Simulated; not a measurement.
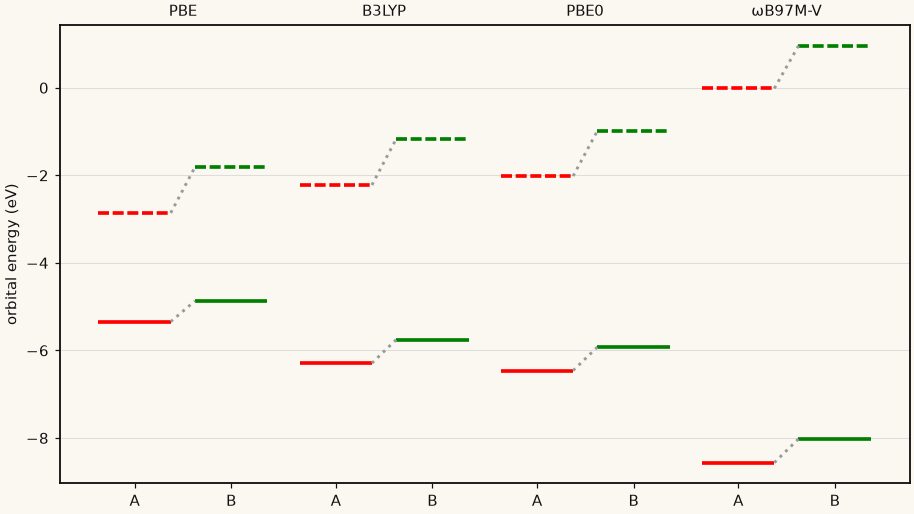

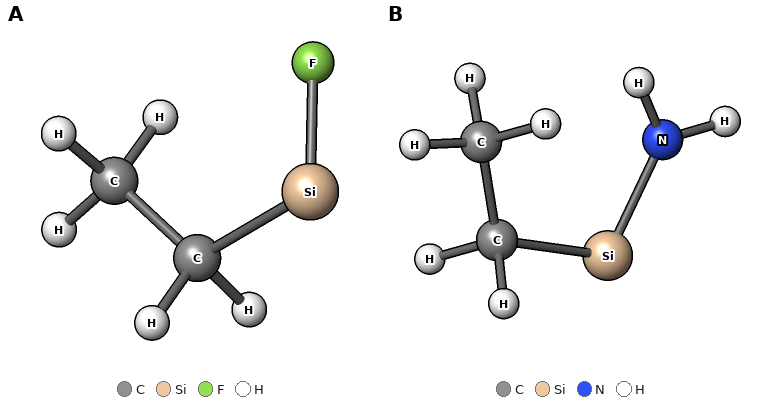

One change: A, C₂H₅FSi (SMILES CC[Si]F), becomes B, C₂H₇NSi (SMILES CC[Si]N). F on Si is replaced by NH₂. HOMO (solid) and LUMO (dashed) computed in def2-TZVPP at PBE0-D4/def2-TZVP geometries, both minima by their frequencies, gas phase. Empty levels above zero depend strongly on the basis.

**What does the change do to HOMO and LUMO?**

PBE: the HOMO rises by 0.47 eV, the LUMO rises by 1.04 eV, and the separation goes from 2.48 to 3.06 eV. B3LYP: the HOMO rises by 0.54 eV, the LUMO rises by 1.05 eV, and the separation goes from 4.07 to 4.58 eV. PBE0: the HOMO rises by 0.53 eV, the LUMO rises by 1.03 eV, and the separation goes from 4.44 to 4.94 eV. ωB97M-V: the HOMO rises by 0.54 eV, the LUMO rises by 0.97 eV, and the separation goes from 8.55 to 8.98 eV.

**Do the functionals agree on the effect?**

They agree on the direction for both levels; the HOMO shift lies between 0.47 and 0.54 eV and the LUMO shift between 0.97 and 1.05 eV, while the separations themselves differ by up to 6.1 eV between functionals.

Known limits of this run: one conformer of each flexible molecule.
